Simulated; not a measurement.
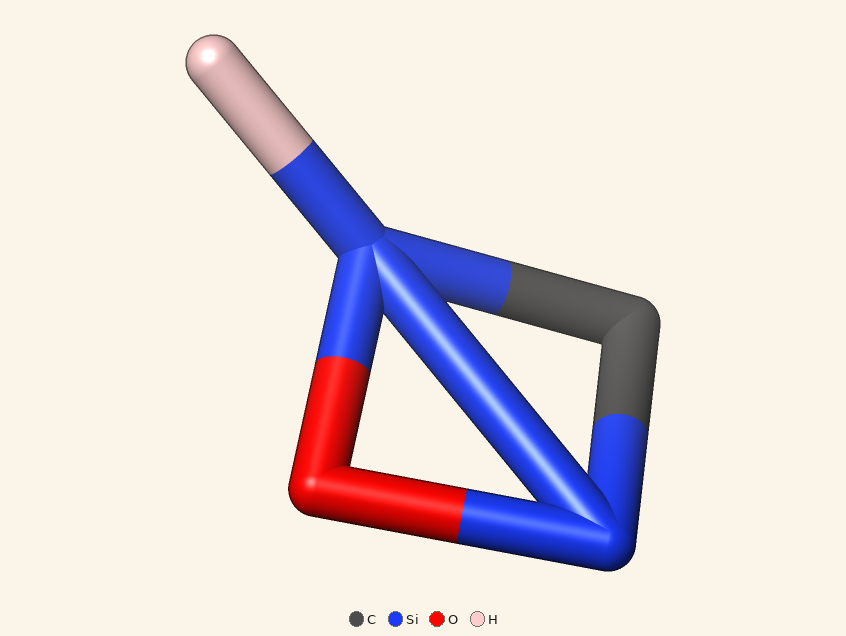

Charge 0, doublet. Computed geometry: PBE0-D4/def2-TZVP optimisation. No frequency run is at hand to confirm it as a minimum. Method: UKS PBE0-D4/def2-TZVPP.

Question: Estimate the ⟨S²⟩ of the determinant.

Answer: 0.763.

Question: Estimate the HOMO energy (Kohn–Sham orbital).

Answer: −6.76 eV.

Run time: the PBE0-D4/def2-TZVPP run behind this (5 atoms in its input) took 3.5 s on 2 threads of Intel Xeon 6975P-C. The host was shared, so the time is rough. The program was a development build.
